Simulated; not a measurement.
# LiF: what a guessed cell relaxes into, part 4 of 4

Where does this trial cell of LiF go when cell and atoms are let free, and does the end survive a random kick?

DFT PBE, scalar-relativistic, plane waves, PAW. The steps go on from the part before.

### Step 7. Random kick, then relaxation

Atoms are moved at random (σ = 0.1 Å a coordinate) and the cell is strained at random (σ = 1.5 % a component).

Input file input.yaml:

```yaml
crystal:
  lattice:
    - [0.1017525495, 0.0781675597, 4.9195151364]
    - [-3.0122171889, 3.0984050543, 2.444780182]
    - [-3.042576079, -3.0505963847, 2.345501298]
  atoms:
    - { symbol: Li, position: [0.7092821396, 0.7667084082, 0.4723168683] }
    - { symbol: Li, position: [0.9435937658, 0.2292984501, 0.4808070467] }
    - { symbol: Li, position: [0.3961182387, 0.4841889609, 0.2298313667] }
    - { symbol: Li, position: [0.1738873164, 0.5191105455, 0.8039143536] }
    - { symbol: F, position: [0.8524345381, 0.490744501, 0.200478106] }
    - { symbol: F, position: [0.5473259369, 0.5037258365, 0.8100325779] }
    - { symbol: F, position: [0.0073516301, 0.7981919275, 0.5435752046] }
    - { symbol: F, position: [0.3700064343, 0.2080313703, 0.4590444762] }
basis:
  ecutwfc: 420
kpoints:
  mp_grid: { grid: [4, 4, 4] }
hamiltonian:
  xc: pbe
scf:
  occupations: { method: gaussian, width: 0.1 }
  lower_state_search: "off"
output:
  forces: true
  stress: true
  eigenvalues: true
relax:
  adjacent_minimum: "off"
  f_tol: 0.025
  max_steps: 60
  cell: { stress_tol: 0.25 }
```

The run is started by

```sh
dft run input.yaml --threads 1 --pin off --max-ram 2560MiB --backend cpu --events-out ev --progress --plain --runs-dir out
```

Output:

```text
Warning: RAYON_NUM_THREADS=1 ignored (pool sized by the plan → 1); use --threads N
Engine: dft, aarch64-unknown-linux-gnu
Pseudopotentials: kind: paw
Pseudopotential: Li, paw, valence charge 3, recommended cutoff 420 eV (normal), Li.paw
Pseudopotential: F, paw, valence charge 7, recommended cutoff 420 eV (normal), F.paw
Functional definition: PBE
  parameter kappa = 0.804
  parameter beta = 0.06672455060314922
  exchange = pbe_x(kappa = kappa, mu = beta*pi^2/3)
  correlation = pbe_c(beta = beta)
Crystal: 8 atoms, lattice volume = 93.052 Å³
Basis set: ecut = 420 eV, 1827 PW (Γ), exchange–correlation on 72×72×72 points (8 copies of the dense FFT grid, shifted against one another)
Bands: 28, of which v1, the nominal top of the filled ones, is band 20 counted from 1 (19 counted from 0)
Symmetry: 1 space group operations
Space group: P1 (ITA 1), of the structure as read, at distance tolerance 4.5e-5 Å
k-points: 36 of 64 (time reversal used)
Non-local potential: Li, projectors of the file, l = 0: 3, l = 1: 2, l = 2: 1
Non-local potential: F, projectors of the file, l = 0: 2, l = 1: 2, l = 2: 1
PAW form: soft (Blöchl's): semilocal exchange-correlation on the pseudo side does not see the compensation charge
PAW one-centre angular grid: Li, 110 points (default); XC on 64 Gauss nodes
PAW one-centre angular grid: F, 110 points (default); XC on 64 Gauss nodes
Initial density: superposition of atomic densities (neutral atoms: chi_scale 0, normalization atom), corrected by the library's trained network
Initial wavefunctions: pseudopotential atomic-orbital guess
Functional: x = pbe(κ = 0.804, μ = 0.2195149727645171), c = pbe(β = 0.06672455060314922)
SCF iter   1: F=—  HF=-4063.782503 eV  |F-HF|=—  |Δ(HF+E_count)|=         —  Δρ=9.85e-4  dr2=7.23e-4  ethr=1.77e-3  ⟨swp⟩=5.8  Hψ=4777  notcnv=0  defer=24
preconditioner: auto → none  [insulator: Δε(μ)=7.051 eV  Ē_g=17.949 eV  σ=0.100 eV  W_gap=1.00  n_scr=16 (ndim 8)  ℏωp=21.8 eV  f_vac=0.218  D(μ)=0.00/eV (n_scr^D=0)  ε∞_Penn≈2.5]
SCF iter   2: F=—  HF=-4063.782676 eV  |F-HF|=—  |Δ(HF+E_count)|=   1.73e-4  Δρ=6.55e-4  dr2=1.86e-4  ethr=1.81e-6  ⟨swp⟩=2.0  Hψ=1740  notcnv=0  defer=28
SCF iter   3: F=—  HF=-4063.782845 eV  |F-HF|=—  |Δ(HF+E_count)|=   1.69e-4  Δρ=2.50e-4  dr2=3.75e-5  ethr=4.64e-7  ⟨swp⟩=2.1  Hψ=1408  notcnv=0  defer=28
SCF iter   4: F=—  HF=-4063.782925 eV  |F-HF|=—  |Δ(HF+E_count)|=   8.08e-5  Δρ=3.98e-5  dr2=8.40e-7  ethr=9.38e-8  ⟨swp⟩=2.0  Hψ=1326  notcnv=0  defer=28
SCF iter   5: F=—  HF=-4063.782928 eV  |F-HF|=—  |Δ(HF+E_count)|=   2.62e-6  Δρ=2.13e-5  dr2=2.10e-7  ethr=2.10e-9  ⟨swp⟩=2.0  Hψ=1470  notcnv=0  defer=28
SCF iter   6: F=-4063.782928 eV  HF=-4063.782928 eV  |F-HF|=2.76e-8  |Δ(HF+E_count)|=   1.84e-7  Δρ=5.12e-6  dr2=9.98e-9  ethr=2.50e-10  ⟨swp⟩=8.2  Hψ=4606  notcnv=0
SCF 1 converged in 6 iterations: F = -4063.782928 eV  dr2 = 9.98e-9
relax step   1: F+E_penalty+E_count = -4063.78292832 eV  Δ(F+E_penalty+E_count) = +0.000e0 eV  max|allowed force component| = 2.270e0 eV/Å  Δτ_max = 0.0000 Å  P = +3.096 GPa  Ω = 93.052 Å³  (6 SCF iters, dr2 threshold 1.00e-7 eV, accepted)
Crystal: 8 atoms, lattice volume = 93.850 Å³
Basis set: ecut = 420 eV, 1859 PW (Γ), exchange–correlation on 72×72×72 points (8 copies of the dense FFT grid, shifted against one another)
Initial density: handed on by an earlier stage of this run
Initial wavefunctions: those handed on with the density
iter 1 solved again at ethr=1.12e-4 eV; its pass at ethr=3.10e-3 eV (dr2=4.47e-2 eV) is discarded
SCF iter   1: F=—  HF=-4064.084138 eV  |F-HF|=—  |Δ(HF+E_count)|=         —  Δρ=1.10e-2  dr2=4.50e-2  ethr=1.12e-4  ⟨swp⟩=1.2  Hψ=5197  notcnv=0
preconditioner: auto → none  [insulator: Δε(μ)=7.017 eV  Ē_g=17.896 eV  σ=0.100 eV  W_gap=1.00  n_scr=16 (ndim 8)  ℏωp=21.7 eV  f_vac=0.216  D(μ)=0.00/eV (n_scr^D=0)  ε∞_Penn≈2.5]
SCF iter   2: F=—  HF=-4064.088858 eV  |F-HF|=—  |Δ(HF+E_count)|=   4.72e-3  Δρ=5.17e-3  dr2=7.67e-3  ethr=1.12e-4  ⟨swp⟩=2.3  Hψ=1452  notcnv=0
SCF iter   3: F=—  HF=-4064.093638 eV  |F-HF|=—  |Δ(HF+E_count)|=   4.78e-3  Δρ=2.26e-3  dr2=2.65e-3  ethr=1.92e-5  ⟨swp⟩=2.0  Hψ=1526  notcnv=0
SCF iter   4: F=—  HF=-4064.093134 eV  |F-HF|=—  |Δ(HF+E_count)|=   5.04e-4  Δρ=4.47e-4  dr2=7.58e-5  ethr=6.62e-6  ⟨swp⟩=2.0  Hψ=1551  notcnv=0
SCF iter   5: F=—  HF=-4064.093206 eV  |F-HF|=—  |Δ(HF+E_count)|=   7.17e-5  Δρ=1.18e-4  dr2=7.45e-6  ethr=1.90e-7  ⟨swp⟩=2.0  Hψ=1419  notcnv=0
SCF iter   6: F=-4064.093204 eV  HF=-4064.093205 eV  |F-HF|=2.10e-7  |Δ(HF+E_count)|=   1.13e-6  Δρ=3.28e-5  dr2=4.98e-7  ethr=2.00e-9  ⟨swp⟩=2.7  Hψ=3800  notcnv=0
SCF 2 converged in 6 iterations: F = -4064.093204 eV  dr2 = 4.98e-7
relax step   2: F+E_penalty+E_count = -4064.09320449 eV  Δ(F+E_penalty+E_count) = -3.103e-1 eV  max|allowed force component| = 1.555e0 eV/Å  Δτ_max = 0.0848 Å  P = +1.702 GPa  Ω = 93.850 Å³  energy of the carried Pulay correction = -2.482e-3 eV  (6 SCF iters, dr2 threshold 8.00e-7 eV, accepted)
Crystal: 8 atoms, lattice volume = 92.575 Å³
Basis set: ecut = 420 eV, 1821 PW (Γ), exchange–correlation on 72×72×72 points (8 copies of the dense FFT grid, shifted against one another)
iter 1 solved again at ethr=6.26e-4 eV; its pass at ethr=3.10e-3 eV (dr2=2.51e-1 eV) is discarded
SCF iter   1: F=—  HF=-4064.496813 eV  |F-HF|=—  |Δ(HF+E_count)|=         —  Δρ=2.10e-2  dr2=2.52e-1  ethr=6.26e-4  ⟨swp⟩=1.6  Hψ=5096  notcnv=0
preconditioner: auto → none  [insulator: Δε(μ)=7.028 eV  Ē_g=17.959 eV  σ=0.100 eV  W_gap=1.00  n_scr=16 (ndim 8)  ℏωp=21.8 eV  f_vac=0.198  D(μ)=0.00/eV (n_scr^D=0)  ε∞_Penn≈2.5]
SCF iter   2: F=—  HF=-4064.469558 eV  |F-HF|=—  |Δ(HF+E_count)|=   2.73e-2  Δρ=9.36e-3  dr2=3.59e-2  ethr=6.26e-4  ⟨swp⟩=3.0  Hψ=2008  notcnv=0
SCF iter   3: F=—  HF=-4064.479318 eV  |F-HF|=—  |Δ(HF+E_count)|=   9.76e-3  Δρ=2.30e-3  dr2=2.31e-3  ethr=8.97e-5  ⟨swp⟩=2.5  Hψ=1820  notcnv=0
SCF iter   4: F=—  HF=-4064.479575 eV  |F-HF|=—  |Δ(HF+E_count)|=   2.58e-4  Δρ=1.27e-3  dr2=8.31e-4  ethr=5.78e-6  ⟨swp⟩=2.0  Hψ=1584  notcnv=0
SCF iter   5: F=—  HF=-4064.479440 eV  |F-HF|=—  |Δ(HF+E_count)|=   1.35e-4  Δρ=4.45e-4  dr2=9.94e-5  ethr=2.08e-6  ⟨swp⟩=2.7  Hψ=1538  notcnv=0
SCF iter   6: F=—  HF=-4064.479414 eV  |F-HF|=—  |Δ(HF+E_count)|=   2.59e-5  Δρ=1.18e-4  dr2=7.23e-6  ethr=2.48e-7  ⟨swp⟩=2.1  Hψ=1427  notcnv=0
SCF iter   7: F=-4064.479413 eV  HF=-4064.479413 eV  |F-HF|=2.51e-9  |Δ(HF+E_count)|=   9.93e-7  Δρ=1.31e-5  dr2=7.24e-8  ethr=2.00e-9  ⟨swp⟩=2.7  Hψ=3457  notcnv=0
SCF 3 converged in 7 iterations: F = -4064.479413 eV  dr2 = 7.24e-8
relax step   3: F+E_penalty+E_count = -4064.47941348 eV  Δ(F+E_penalty+E_count) = -3.862e-1 eV  max|allowed force component| = 1.230e-1 eV/Å  Δτ_max = 0.2000 Å  P = +0.289 GPa  Ω = 92.575 Å³  energy of the carried Pulay correction = +1.493e-3 eV  (7 SCF iters, dr2 threshold 8.00e-7 eV, accepted)
Crystal: 8 atoms, lattice volume = 93.146 Å³
Basis set: ecut = 420 eV, 1837 PW (Γ), exchange–correlation on 72×72×72 points (8 copies of the dense FFT grid, shifted against one another)
iter 1 solved again at ethr=1.22e-5 eV; its pass at ethr=3.10e-3 eV (dr2=4.87e-3 eV) is discarded
SCF iter   1: F=—  HF=-4064.482469 eV  |F-HF|=—  |Δ(HF+E_count)|=         —  Δρ=3.41e-3  dr2=4.83e-3  ethr=1.22e-5  ⟨swp⟩=2.0  Hψ=5629  notcnv=0
preconditioner: auto → none  [insulator: Δε(μ)=7.064 eV  Ē_g=17.955 eV  σ=0.100 eV  W_gap=1.00  n_scr=16 (ndim 8)  ℏωp=21.8 eV  f_vac=0.204  D(μ)=0.00/eV (n_scr^D=0)  ε∞_Penn≈2.5]
SCF iter   2: F=—  HF=-4064.482866 eV  |F-HF|=—  |Δ(HF+E_count)|=   3.97e-4  Δρ=1.59e-3  dr2=8.57e-4  ethr=1.21e-5  ⟨swp⟩=2.0  Hψ=1437  notcnv=0
SCF iter   3: F=—  HF=-4064.483320 eV  |F-HF|=—  |Δ(HF+E_count)|=   4.53e-4  Δρ=6.85e-4  dr2=2.48e-4  ethr=2.14e-6  ⟨swp⟩=2.0  Hψ=1437  notcnv=0
SCF iter   4: F=—  HF=-4064.483252 eV  |F-HF|=—  |Δ(HF+E_count)|=   6.76e-5  Δρ=1.35e-4  dr2=6.71e-6  ethr=6.20e-7  ⟨swp⟩=2.0  Hψ=1490  notcnv=0
SCF iter   5: F=-4064.483255 eV  HF=-4064.483255 eV  |F-HF|=2.27e-7  |Δ(HF+E_count)|=   3.31e-6  Δρ=3.21e-5  dr2=4.78e-7  ethr=2.00e-9  ⟨swp⟩=6.0  Hψ=4601  notcnv=0
SCF 4 converged in 5 iterations: F = -4064.483255 eV  dr2 = 4.78e-7
relax step   4: F+E_penalty+E_count = -4064.48325510 eV  Δ(F+E_penalty+E_count) = -3.842e-3 eV  max|allowed force component| = 6.817e-3 eV/Å  Δτ_max = 0.0329 Å  P = -0.089 GPa  Ω = 93.146 Å³  energy of the carried Pulay correction = -2.953e-4 eV  (5 SCF iters, dr2 threshold 8.00e-7 eV, accepted)
Initial wavefunctions: pseudopotential atomic-orbital guess (no wavefunctions were taken with the density)
iter 1 solved again at ethr=2.04e-8 eV; its pass at ethr=3.10e-3 eV (dr2=8.15e-6 eV) is discarded
SCF iter   1: F=—  HF=-4064.486151 eV  |F-HF|=—  |Δ(HF+E_count)|=         —  Δρ=2.57e-4  dr2=7.84e-6  ethr=2.04e-8  ⟨swp⟩=2.1  Hψ=6981  notcnv=0
preconditioner: auto → none  [insulator: Δε(μ)=7.070 eV  Ē_g=17.959 eV  σ=0.100 eV  W_gap=1.00  n_scr=16 (ndim 8)  ℏωp=21.8 eV  f_vac=0.204  D(μ)=0.00/eV (n_scr^D=0)  ε∞_Penn≈2.5]
SCF iter   2: F=—  HF=-4064.486434 eV  |F-HF|=—  |Δ(HF+E_count)|=   2.83e-4  Δρ=1.23e-4  dr2=1.92e-6  ethr=1.96e-8  ⟨swp⟩=2.0  Hψ=1440  notcnv=0
SCF iter   3: F=—  HF=-4064.486526 eV  |F-HF|=—  |Δ(HF+E_count)|=   9.12e-5  Δρ=5.01e-5  dr2=5.85e-7  ethr=4.81e-9  ⟨swp⟩=2.2  Hψ=1479  notcnv=0
SCF iter   4: F=—  HF=-4064.486537 eV  |F-HF|=—  |Δ(HF+E_count)|=   1.16e-5  Δρ=4.27e-6  dr2=3.51e-9  ethr=1.46e-9  ⟨swp⟩=2.2  Hψ=1530  notcnv=0
SCF iter   5: F=—  HF=-4064.486537 eV  |F-HF|=—  |Δ(HF+E_count)|=   5.63e-8  Δρ=2.66e-6  dr2=3.76e-9  ethr=5.00e-12  ⟨swp⟩=4.3  Hψ=3174  notcnv=0
SCF iter   6: F=-4064.486537 eV  HF=-4064.486537 eV  |F-HF|=3.96e-11  |Δ(HF+E_count)|=  5.46e-10  Δρ=1.22e-7  dr2=7.76e-12  ethr=5.00e-12  ⟨swp⟩=2.0  Hψ=3178  notcnv=0
SCF 5 converged in 6 iterations: F = -4064.486537 eV  dr2 = 7.76e-12
relax step   5: F+E_penalty+E_count = -4064.48653722 eV  Δ(F+E_penalty+E_count) = -3.282e-3 eV  max|allowed force component| = 6.611e-3 eV/Å  Δτ_max = 0.0000 Å  P = -0.023 GPa  Ω = 93.146 Å³  stress off target by 1.77e-1 GPa  SCF on the basis re-selected at this cell (its energy is not comparable with the rows above)  (6 SCF iters)
basis re-selected at this cell: Δ(F+E_penalty+E_count) = -3.282e-3 eV, ΔP = +0.066 GPa vs the last step (what re-selecting the basis moved, of the pressure what is left beyond the Pulay correction that the steps carried, after the strain that the cell walked since its last selection, with what the two solves' SCF thresholds leave and, on support functions, any second-order correction that the steps lacked; it is no measure of the basis error at this ecutwfc). This SCF's stress stands 1.77e-1 GPa from its target on what of the cell is left free (relax.cell.stress_tol is 2.50e-1 GPa) and its largest allowed force component is 6.61e-3 eV/Å (relax.f_tol is 2.50e-2 eV/Å): within both
SCF converged after 6 iterations
Free energy (F): -4064.486537 eV
Harris-Foulkes:  -4064.486537 eV  (|F-HF|=3.96e-11)
Internal energy: -4064.486537 eV  (E = F + TS)
E sigma→0 (E₀):  -4064.486537 eV
Fermi energy:    1.737279 eV
--- Per-component energies (eV) ---
  E_band       = -570.402476
  E_kinetic    = 920.239595
  E_local      = -3382.718743  (includes V_loc(G=0)·N_el)
  E_nonlocal   = 161.567790
  E_hartree    = 1258.010676
  E_xc         = -366.188997
  E_vxc        = -469.497652  (∫ρ·V_xc dr)
  E_paw        = -887.086394  (= ΣΔE_a)
  E_vpaw       = -316.023095  (= ΣTr[D̂ρ^β])
  E_aug_tail   = 0.008205  (compensation charges beyond the density's cutoff)
  E_ewald      = -1768.318667
  E_smearing   = -0.000000  (= −TS)
  E_closure    = 0.000000  (closes the sum)
  Σ components = -4064.486537   (vs F -4064.486537, Δ=0.00e0)
--- Forces (eV/Å), atoms counted from 1 ---
  atom   1  Li    -0.00081466    -0.00171187    -0.00049815
  atom   2  Li    -0.00065239    -0.00307911     0.00367290
  atom   3  Li     0.00019547     0.00030219     0.00056912
  atom   4  Li     0.00085408    -0.00081838    -0.00088844
  atom   5  F     -0.00034300     0.00409532    -0.00559316
  atom   6  F     -0.00356339    -0.00403150     0.00129010
  atom   7  F      0.00330398     0.00661054     0.00291841
  atom   8  F      0.00101922    -0.00136795    -0.00147054
  max |Σ_I F_I| component: 7.60e-7 eV/Å
--- Stress (GPa, compression-positive) ---
       -0.020627       0.021743      -0.116597
        0.021743       0.013722      -0.088829
       -0.116597      -0.088829      -0.061731
  P = ⅓ Tr σ = -0.0229 GPa (-0.229 kbar)
--- Band table (eV; the first three rows and the last of 36) ---
  k-point 0: bands = ["-42.4223", "-42.3895", "-42.3682", "-42.3675", "-21.1493", "-21.0327", "-20.8553", "-20.8546", "-3.7859", "-3.3936", "-3.1282", "-3.1275", "-2.7474", "-2.5903", "-2.5885", "-2.4212", "-2.2939", "-1.9238", "-1.9229", "-1.7977", "5.2723", "10.6039", "11.2439", "11.3885", "11.4021", "11.7485", "12.4717", "12.4766"]
  k-point 1: bands = ["-42.4175", "-42.3900", "-42.3717", "-42.3682", "-21.1358", "-21.0169", "-20.8875", "-20.8547", "-3.8014", "-3.3806", "-3.1124", "-3.0898", "-2.6867", "-2.6848", "-2.4290", "-2.3874", "-2.2555", "-2.1696", "-1.9234", "-1.8666", "5.8056", "9.5872", "10.5625", "11.3400", "11.6974", "12.2996", "12.4467", "13.2388"]
  k-point 2: bands = ["-42.4119", "-42.3898", "-42.3775", "-42.3682", "-21.1230", "-20.9718", "-20.9484", "-20.8548", "-3.8615", "-3.2096", "-3.0745", "-2.9836", "-2.8285", "-2.7865", "-2.4293", "-2.4181", "-2.1499", "-2.1116", "-2.0468", "-1.9432", "6.6442", "8.3145", "10.5443", "11.1600", "12.0701", "12.2148", "13.1488", "13.4684"]
  k-point 35: bands = ["-42.4012", "-42.3990", "-42.3742", "-42.3728", "-21.0505", "-21.0503", "-20.9059", "-20.9036", "-3.5313", "-3.5297", "-2.9457", "-2.9434", "-2.6751", "-2.6728", "-2.4557", "-2.4528", "-2.1508", "-2.1498", "-2.0892", "-2.0831", "7.5601", "7.5650", "9.8312", "9.8410", "11.4365", "11.4507", "13.4775", "13.4900"]
--- Relaxed structure (4 steps of the walk, 4 accepted, 1 SCFs on fresh bases) ---
  F+E_penalty+E_count = -4064.48653722 eV   max|allowed force component| = 6.611e-3 eV/Å   (the final SCF, on the basis selected at the relaxed cell)
  cell:  # Å, volume = 93.1465 Å³
    - [0.013040387862292141, 0.009648584141142155, 4.87471182414913]
    - [-3.0854857578766186, 3.0966346608449973, 2.4352223618520856]
    - [-3.0836349217607304, -3.0851221435099876, 2.4228925934196854]
  atoms:
    - { symbol: Li, position: [0.6598203474590035, 0.7926897604397376, 0.49998829283734053] }
    - { symbol: Li, position: [0.9522003695654642, 0.20750098792840801, 0.5000401014498871] }
    - { symbol: Li, position: [0.45214711209122815, 0.5001004256309745, 0.20779868840529617] }
    - { symbol: Li, position: [0.15981864826553804, 0.4999755601474643, 0.7929095541371861] }
    - { symbol: F, position: [0.8473143296697356, 0.4997315169900056, 0.1936885385732735] }
    - { symbol: F, position: [0.5410344036677622, 0.5001095530986025, 0.8054713936224343] }
    - { symbol: F, position: [0.04060692877481231, 0.8058945993614482, 0.5004286415404864] }
    - { symbol: F, position: [0.34705786040645387, 0.19399759640335992, 0.499674789434095] }
```

It took 51 s on 1 thread of Arm Neoverse V1, shared host; peak memory 0.35 GiB.

Relaxation path:

| step | E - E(step 1) (eV/cell) | largest force component (eV/Å) | pressure (GPa) | volume (Å³) |
| --- | --- | --- | --- | --- |
| 1 | 0.0000 | 2.2702 | 3.10 | 93.05 |
| 2 | -0.3103 | 1.5553 | 1.70 | 93.85 |
| 3 | -0.6965 | 0.1230 | 0.29 | 92.57 |
| 4 | -0.7003 | 0.0068 | -0.09 | 93.15 |
| 5 | -0.7036 | 0.0066 | -0.02 | 93.15 |

Step 1 is the start. Step 5 repeats the geometry before it on a plane-wave basis chosen anew for that cell, so its energy need not be comparable with the rows above.

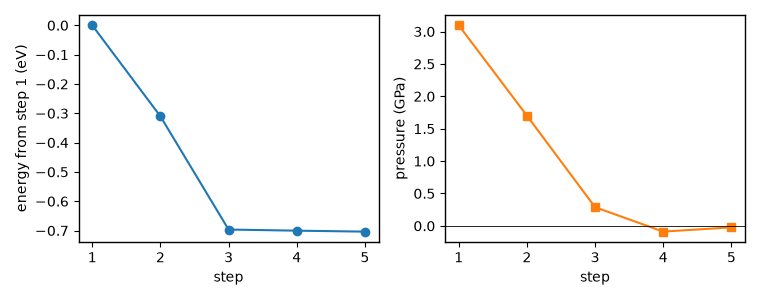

Energy and pressure along the relaxation.

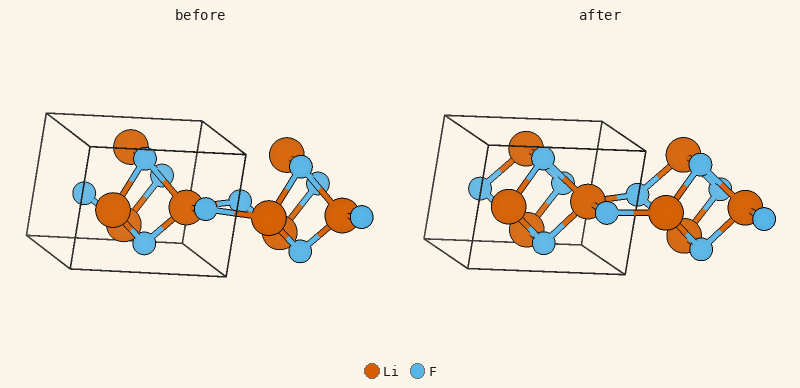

The structure before (left) and after (right) the relaxation, drawn at the same scale.

|  | before | after | change |
| --- | --- | --- | --- |
| a (Å) | 4.921 | 4.875 | -0.9 % |
| b (Å) | 4.965 | 5.004 | +0.8 % |
| c (Å) | 4.906 | 4.990 | +1.7 % |
| α (°) | 77.08 | 76.42 | -0.8 % |
| β (°) | 62.92 | 61.14 | -2.8 % |
| γ (°) | 60.69 | 60.91 | +0.4 % |
| volume (Å³/atom) | 11.63 | 11.64 | +0.1 % |
| shortest distance (Å) | 1.585 | 1.838 | +16.0 % |
| space group (0.01 Å) | P1 | Cm | changed |

Change from the reference: +0.1 meV/atom, +0.1 % in volume. At a tolerance of 0.1 Å, which suits this loose relaxation, its space group is I4cm.

### Step 8. Results

The summary covers parts 1 to 4. Changes of volume or cell count from the first structure of part 1.

```
                                                              quantity                                                                      value
                                symmetry at the end (tolerance 0.02 Å)                                                 space group I4cm (No. 108)
                                                     conventional cell  a = 6.182 Å, b = 6.182 Å, c = 4.868 Å, α = 90.00°, β = 90.00°, γ = 90.00°
                                                                volume                                                              11.63 Å³/atom
energy over the elements (uncorrected; H, N, O, F and Cl as molecules)                                                              -2.92 eV/atom
                                                       gap on the mesh                                                                    7.07 eV
```

What this shows: The space group I4cm (No. 108) is kept, and the volume per atom grows by 24.1 % from the first guess. It lies below the elements, which doesn't yet make it stable: competing phases were not computed in this session. It survived the kick, though modes of other wave vectors, which need another repeat, weren't probed.
